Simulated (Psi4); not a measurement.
## B2H4Cl (charge −1): molecular dynamics (part 1 of 2)

System: B2H4Cl, charge −1.
Method: PBE/6-31+G*, RKS, dispersion D3(BJ) (Psi4 1.11).

The geometry comes from this level: GFN2-xTB.

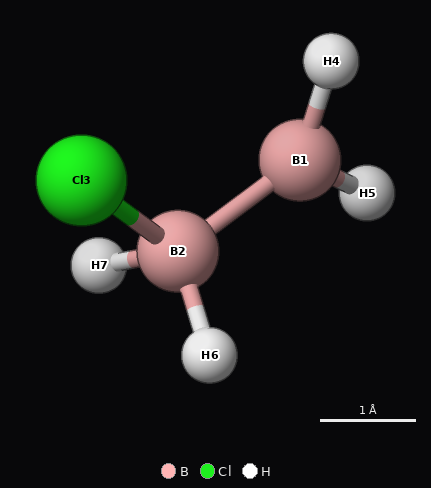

**Figure 1.** The starting structure (ball-and-stick view, seen at a tilt; atoms are numbered from 1 in the order of the input). Bond lengths as drawn: B–B 1.67 Å, B–Cl 1.94 Å and B–H 1.19 to 1.21 Å.

## Input (b2clh4_ase.py)
```python
import numpy as np
from ase.calculators.psi4 import Psi4
from ase.io import read
from ase import units
from ase.md.velocitydistribution import MaxwellBoltzmannDistribution, Stationary
from ase.md.verlet import VelocityVerlet

mol = read('b2clh4.xyz')
calc = Psi4(atoms=mol, method='pbe-d3(bj)', basis='6-31+G*', memory='1600MB', num_threads=1, charge=-1, multiplicity=1, label='calc', reference='rks')
mol.calc = calc

MaxwellBoltzmannDistribution(mol, temperature_K=300.0, rng=np.random.default_rng(731))
Stationary(mol)
dyn = VelocityVerlet(mol, 1.0 * units.fs)
def show():
    ep, ek = mol.get_potential_energy(), mol.get_kinetic_energy()
    print(f'step {dyn.nsteps:3d}  Epot {ep:14.6f}  Ekin {ek:9.6f}  Etot {ep + ek:14.6f} eV  T {mol.get_temperature():7.1f} K')
dyn.attach(show)
dyn.run(25)
```

## File b2clh4.xyz
```
7
B2ClH4
B     -0.832540    -0.102690    -0.575030
B      0.541540     0.210460     0.317780
Cl     1.136380    -1.313640     1.363130
H     -1.443690    -1.119080    -0.629330
H     -1.303990     0.752440    -1.259920
H      0.393860     1.085900     1.146030
H      1.508450     0.486610    -0.362670
```

Command:
```bash
python b2clh4_ase.py
```

## What the program printed
```
gradient() will perform analytic gradient computation.

   => Loading Basis Set <=

    Name: 6-31+G*
    Role: ORBITAL
    Keyword: BASIS

   => PBE-D3(BJ): Empirical Dispersion <=

        s6 =       1.000000
        s8 =       0.787500
        a1 =       0.428900
        a2 =       4.440700

         ---------------------------------------------------------
                                   SCF
                              RKS Reference
                        1 Threads,   1525 MiB Core
         ---------------------------------------------------------

  ==> Geometry <==

    Molecular point group: c1
    Full point group: C1

    Geometry (in Angstrom), charge = -1, multiplicity = 1:

       Center              X                  Y                   Z               Mass
    ------------   -----------------  -----------------  -----------------  -----------------
         B           -1.411570254182     0.704470382372    -1.489445704187    11.009305360000
         B           -0.175873130915     0.933402185091    -0.390536976977    11.009305360000
         CL           0.608632860746    -0.647837266018     0.704420347448    34.968852682000
         H           -2.165343662464    -0.300286156232    -1.694995667443     1.007825032230
         H           -1.711555513016     1.730152170872    -2.075462009562     1.007825032230
         H           -0.767258923685     1.582713999512     0.571476411445     1.007825032230
         H            0.867169281795     1.573817955253    -0.705930620754     1.007825032230

  Running in c1 symmetry.

  Rotational constants: A =      1.10604  B =      0.13983  C =      0.12821 [cm^-1]
  Rotational constants: A =  33158.23752  B =   4192.03514  C =   3843.58776 [MHz]
  Nuclear repulsion =   68.468592877739383

  Charge       = -1
  Multiplicity = 1
  Electrons    = 32
  Nalpha       = 16
  Nbeta        = 16

  ==> Algorithm <==

  SCF Algorithm Type is DF.
  DIIS enabled.
  MOM disabled.
  Fractional occupation disabled.
  Guess Type is SAD.
  Energy threshold   = 1.00e-08
  Density threshold  = 1.00e-08
  Integral threshold = 1.00e-12

  ==> Primary Basis <==

  Basis Set: 6-31+G*
    Blend: 6-31+G*
    Number of shells: 34
    Number of basis functions: 69
    Number of Cartesian functions: 69
    Spherical Harmonics?: false
    Max angular momentum: 2

  ==> DFT Potential <==

   => LibXC <=

    Version 7.1.2

   => Composite Functional: PBE-D3BJ2B <=

    PBE GGA Exchange-Correlation Functional

    Deriv               =              1
    GGA                 =           TRUE
    Meta                =          FALSE

    Exchange Hybrid     =          FALSE
    MP2 Hybrid          =          FALSE

   => Exchange Functionals <=

    1.0000     XC_GGA_X_PBE

   => Correlation Functionals <=

    1.0000     XC_GGA_C_PBE

   => LibXC Density Thresholds  <==

    XC_GGA_C_PBE:  1.00E-12
    XC_GGA_X_PBE:  1.00E-15

   => Molecular Quadrature <=

    Radial Scheme          =       TREUTLER
    Pruning Scheme         =           NONE
    Nuclear Scheme         =       TREUTLER

    Blocking Scheme        =         OCTREE
    BS radius alpha        =              1
    Pruning alpha          =              1
    Radial Points          =             75
    Spherical Points       =            302
    Total Points           =         153283
    Total Blocks           =           1216
    Max Points             =            256
    Max Functions          =             68
    Weights Tolerance      =       1.00E-15

   => Loading Basis Set <=

    Name: (6-31+G* AUX)
    Role: JKFIT
    Keyword: DF_BASIS_SCF

  ==> Integral Setup <==

  DFHelper Memory: AOs need 0.019 GiB; user supplied 0.851 GiB.
  SCF_SUBTYPE=INCORE selected. In-core MEM_DF algorithm will be used.
  Using in-core AOs.

  ==> MemDFJK: Density-Fitted J/K Matrices <==

    J tasked:                   Yes
    K tasked:                    No
    wK tasked:                   No
    Memory [MiB]:               871
    Algorithm:                 Core
    Schwarz Cutoff:           1E-12
    Mask sparsity (%):       0.5041
    Fitting Condition:        1E-10

   => Auxiliary Basis Set <=

  Basis Set: (6-31+G* AUX)
    Blend: HEAVY-AUG-CC-PVDZ-JKFIT
    Number of shells: 132
    Number of basis functions: 452
    Number of Cartesian functions: 452
    Spherical Harmonics?: false
    Max angular momentum: 3

  Cached 100.0% of DFT collocation blocks in 0.267 [GiB].

  Minimum eigenvalue in the overlap matrix is 2.4403811401E-04.
  Reciprocal condition number of the overlap matrix is 3.1153584094E-05.
    Using symmetric orthogonalization.

  ==> Pre-Iterations <==

  SCF Guess: Superposition of Atomic Densities via on-the-fly atomic UHF (no occupation information).

   -------------------------
    Irrep   Nso     Nmo
   -------------------------
     A         69      69
   -------------------------
    Total      69      69
   -------------------------

  ==> Iterations <==

                           Total Energy        Delta E     RMS |[F,P]|

   @DF-RKS iter SAD:  -511.23517671041486   -5.11235e+02   0.00000e+00
   @DF-RKS iter   1:  -511.62044204615381   -3.85265e-01   1.08737e-02 ADIIS/DIIS
   @DF-RKS iter   2:  -509.84164172184705    1.77880e+00   1.85580e-02 ADIIS/DIIS
   @DF-RKS iter   3:  -512.03261786810174   -2.19098e+00   1.74429e-03 ADIIS/DIIS
   @DF-RKS iter   4:  -512.04516693974233   -1.25491e-02   6.14848e-04 ADIIS/DIIS
   @DF-RKS iter   5:  -512.04625759012072   -1.09065e-03   2.31939e-04 ADIIS/DIIS
   @DF-RKS iter   6:  -512.04640991775909   -1.52328e-04   9.18700e-05 DIIS
   @DF-RKS iter   7:  -512.04644030601332   -3.03883e-05   1.02293e-05 DIIS
   @DF-RKS iter   8:  -512.04644064744070   -3.41427e-07   2.29781e-06 DIIS
   @DF-RKS iter   9:  -512.04644066332344   -1.58827e-08   3.50357e-07 DIIS
   @DF-RKS iter  10:  -512.04644066375442   -4.30987e-10   6.30331e-08 DIIS
   @DF-RKS iter  11:  -512.04644066376352   -9.09495e-12   3.02649e-08 DIIS
   @DF-RKS iter  12:  -512.04644066376659   -3.06954e-12   7.09104e-09 DIIS
  Energy and wave function converged.

  ==> Post-Iterations <==

   Electrons on quadrature grid:
      Ntotal   =   31.9999963601 ; deviation = -3.640e-06

    Orbital Energies [Eh]
    ---------------------

    Doubly Occupied:

       1A   -100.448608     2A     -8.944189     3A     -6.766286
       4A     -6.760522     5A     -6.760470     6A     -6.338123
       7A     -6.310389     8A     -0.503410     9A     -0.289442
      10A     -0.213438    11A     -0.134083    12A     -0.110722
      13A     -0.086950    14A     -0.081400    15A     -0.044170
      16A     -0.030482

    Virtual:

      17A      0.082597    18A      0.126371    19A      0.140432
      20A      0.148638    21A      0.162445    22A      0.167659
      23A      0.189453    24A      0.192134    25A      0.210788
      26A      0.224236    27A      0.234153    28A      0.237782
      29A      0.251902    30A      0.296803    31A      0.325065
      32A      0.339236    33A      0.384267    34A      0.391550
      35A      0.431621    36A      0.591950    37A      0.658058
      38A      0.668868    39A      0.683141    40A      0.704464
      41A      0.725766    42A      0.759879    43A      0.795155
      44A      0.831382    45A      0.878946    46A      0.915163
      47A      1.014745    48A      1.022545    49A      1.034718
      50A      1.036187    51A      1.057636    52A      1.068092
      53A      1.078136    54A      1.103015    55A      1.149248
      56A      1.289032    57A      1.321914    58A      1.402280
      59A      1.506042    60A      1.648100    61A      1.683085
      62A      1.764523    63A      1.877126    64A      1.922760
      65A      2.077494    66A      2.209312    67A      3.560446
      68A      3.686468    69A      4.458772

    Final Occupation by Irrep:
              A
    DOCC [    16 ]
    NA   [    16 ]
    NB   [    16 ]

  @DF-RKS Final Energy:  -512.04644066376659

   => Energetics <=

    Nuclear Repulsion Energy =             68.4685928777393826
    One-Electron Energy =                -846.6729777042094156
    Two-Electron Energy =                 303.7954513269319818
    DFT Exchange-Correlation Energy =     -37.6334971273769554
    Empirical Dispersion Energy =          -0.0040100368515269
    VV10 Nonlocal Energy =                  0.0000000000000000
    Total Energy =                       -512.0464406637665888

Computation Completed

Properties will be evaluated at   0.000000,   0.000000,   0.000000 [a0]

Properties computed using the SCF density matrix

 Multipole Moments:

 ------------------------------------------------------------------------------------
     Multipole            Electronic (a.u.)      Nuclear  (a.u.)        Total (a.u.)
 ------------------------------------------------------------------------------------

 L = 1.  Multiply by 2.5417464519 to convert [e a0] to [Debye]
 Dipole X            :          2.7504293           -2.5841005            0.1663288
 Dipole Y            :         -3.7455015            3.3306939           -0.4148077
 Dipole Z            :          2.6869581           -2.5127299            0.1742282
 Magnitude           :                                                    0.4796729

 ------------------------------------------------------------------------------------

	total time  =          5 seconds =       0.08 minutes

         ------------------------------------------------------------
                                   SCF GRAD
         ------------------------------------------------------------

  ==> Geometry <==

    Molecular point group: c1
    Full point group: C1

    Geometry (in Angstrom), charge = -1, multiplicity = 1:

       Center              X                  Y                   Z               Mass
    ------------   -----------------  -----------------  -----------------  -----------------
         B           -1.411570254182     0.704470382372    -1.489445704187    11.009305360000
         B           -0.175873130915     0.933402185091    -0.390536976977    11.009305360000
         CL           0.608632860746    -0.647837266018     0.704420347448    34.968852682000
         H           -2.165343662464    -0.300286156232    -1.694995667443     1.007825032230
         H           -1.711555513016     1.730152170872    -2.075462009562     1.007825032230
         H           -0.767258923685     1.582713999512     0.571476411445     1.007825032230
         H            0.867169281795     1.573817955253    -0.705930620754     1.007825032230

  Nuclear repulsion =   68.468592877739397

  ==> Basis Set <==

  Basis Set: 6-31+G*
    Blend: 6-31+G*
    Number of shells: 34
    Number of basis functions: 69
    Number of Cartesian functions: 69
    Spherical Harmonics?: false
    Max angular momentum: 2

  ==> DFJKGrad: Density-Fitted SCF Gradients <==

    Gradient:                    1
    J tasked:                  Yes
    K tasked:                   No
    wK tasked:                  No
    Integrals threads:           1
    Memory [MiB]:             1144
    Schwarz Cutoff:          1E-12
    Fitting Condition:       1E-10

   => Auxiliary Basis Set <=

  Basis Set: (6-31+G* AUX)
    Blend: HEAVY-AUG-CC-PVDZ-JKFIT
    Number of shells: 132
    Number of basis functions: 452
    Number of Cartesian functions: 452
    Spherical Harmonics?: false
    Max angular momentum: 3

  ==> DFT Potential <==

   => LibXC <=

    Version 7.1.2

   => Composite Functional: PBE-D3BJ2B <=

    PBE GGA Exchange-Correlation Functional

    Deriv               =              1
    GGA                 =           TRUE
    Meta                =          FALSE

    Exchange Hybrid     =          FALSE
    MP2 Hybrid          =          FALSE

   => Exchange Functionals <=

    1.0000     XC_GGA_X_PBE

   => Correlation Functionals <=

    1.0000     XC_GGA_C_PBE

   => LibXC Density Thresholds  <==

    XC_GGA_C_PBE:  1.00E-12
    XC_GGA_X_PBE:  1.00E-15

   => Molecular Quadrature <=

    Radial Scheme          =       TREUTLER
    Pruning Scheme         =           NONE
    Nuclear Scheme         =       TREUTLER

    Blocking Scheme        =         OCTREE
    BS radius alpha        =              1
    Pruning alpha          =              1
    Radial Points          =             75
    Spherical Points       =            302
    Total Points           =         153283
    Total Blocks           =           1216
    Max Points             =            256
    Max Functions          =             68
    Weights Tolerance      =       1.00E-15

  -Total Gradient:
     Atom            X                  Y                   Z
    ------   -----------------  -----------------  -----------------
       1        0.002357035191     0.012516254734    -0.007296339319
       2       -0.011019855834    -0.000756364873    -0.019120272133
       3        0.005874390340    -0.005442147768     0.008597345629
       4       -0.010617075856    -0.014513459918    -0.002021324074
       5        0.004825795022    -0.001013883008     0.004763158280
       6       -0.004075708753     0.004767806372     0.016200905962
       7        0.012627192165     0.004440414275    -0.001146651980

	total time  =          2 seconds =       0.03 minutes
```

## Standard output
```
step   0  Epot  -13933.549999  Ekin  0.313443  Etot  -13933.236556 eV  T   346.4 K
step   1  Epot  -13933.531303  Ekin  0.296715  Etot  -13933.234588 eV  T   327.9 K
step   2  Epot  -13933.534560  Ekin  0.300326  Etot  -13933.234234 eV  T   331.9 K
step   3  Epot  -13933.564109  Ekin  0.328073  Etot  -13933.236036 eV  T   362.6 K
step   4  Epot  -13933.592875  Ekin  0.354946  Etot  -13933.237930 eV  T   392.3 K
step   5  Epot  -13933.591443  Ekin  0.353366  Etot  -13933.238078 eV  T   390.5 K
step   6  Epot  -13933.555374  Ekin  0.318681  Etot  -13933.236694 eV  T   352.2 K
step   7  Epot  -13933.503895  Ekin  0.268895  Etot  -13933.235000 eV  T   297.2 K
step   8  Epot  -13933.462231  Ekin  0.228285  Etot  -13933.233946 eV  T   252.3 K
step   9  Epot  -13933.446534  Ekin  0.212649  Etot  -13933.233885 eV  T   235.0 K
step  10  Epot  -13933.457754  Ekin  0.223058  Etot  -13933.234696 eV  T   246.5 K
step  11  Epot  -13933.483364  Ekin  0.247445  Etot  -13933.235919 eV  T   273.5 K
step  12  Epot  -13933.504781  Ekin  0.267871  Etot  -13933.236909 eV  T   296.0 K
step  13  Epot  -13933.507611  Ekin  0.270533  Etot  -13933.237078 eV  T   299.0 K
step  14  Epot  -13933.490890  Ekin  0.254779  Etot  -13933.236111 eV  T   281.6 K
step  15  Epot  -13933.471058  Ekin  0.236571  Etot  -13933.234487 eV  T   261.5 K
step  16  Epot  -13933.472968  Ekin  0.239136  Etot  -13933.233832 eV  T   264.3 K
step  17  Epot  -13933.505851  Ekin  0.270647  Etot  -13933.235203 eV  T   299.1 K
step  18  Epot  -13933.549202  Ekin  0.311935  Etot  -13933.237267 eV  T   344.7 K
step  19  Epot  -13933.571703  Ekin  0.333643  Etot  -13933.238060 eV  T   368.7 K
step  20  Epot  -13933.559838  Ekin  0.322606  Etot  -13933.237233 eV  T   356.5 K
step  21  Epot  -13933.524616  Ekin  0.288896  Etot  -13933.235721 eV  T   319.3 K
step  22  Epot  -13933.488585  Ekin  0.254054  Etot  -13933.234531 eV  T   280.8 K
step  23  Epot  -13933.470222  Ekin  0.236014  Etot  -13933.234208 eV  T   260.8 K
step  24  Epot  -13933.474861  Ekin  0.240044  Etot  -13933.234816 eV  T   265.3 K
step  25  Epot  -13933.493359  Ekin  0.257331  Etot  -13933.236028 eV  T   284.4 K
```

## Trajectory as extended XYZ (Å, eV, eV/Å), 26 frames, from step=0 to step=25
```
7
Properties=species:S:1:pos:R:3:forces:R:3 step=0 energy=-13933.55011
B    -0.8325   -0.1027   -0.5750    0.7113   0.3672   0.3771
B     0.5415    0.2105    0.3178   -0.2171  -0.5268   0.0554
Cl    1.1364   -1.3136    1.3631    0.2026  -0.5584   0.3705
H    -1.4437   -1.1191   -0.6293   -0.4194  -0.7826  -0.0018
H    -1.3040    0.7524   -1.2599   -0.3675   0.6441  -0.5245
H     0.3939    1.0859    1.1460   -0.1672   0.5417   0.1503
H     1.5085    0.4866   -0.3627    0.2579   0.3133  -0.4259
7
Properties=species:S:1:pos:R:3:forces:R:3 step=1 energy=-13933.53142
B    -0.8310   -0.0955   -0.5823    0.8537   0.7181   0.3125
B     0.5363    0.2079    0.3206   -0.3699  -0.6393  -0.0509
Cl    1.1391   -1.3161    1.3656    0.1618  -0.4728   0.3296
H    -1.4300   -1.0963   -0.6428   -0.6804  -1.2440  -0.0094
H    -1.3195    0.7500   -1.2754   -0.2665   0.6270  -0.4357
H     0.3597    1.0853    1.1255   -0.1633   0.6628   0.3752
H     1.4911    0.5006   -0.3511    0.4652   0.3470  -0.5202
```

Run time: the Psi4 run behind this (7 atoms in its input) took 2.9 min of wall time on one thread of Intel Xeon Platinum 8259CL (Skylake/Cascade Lake). The host was shared, so the time is rough.
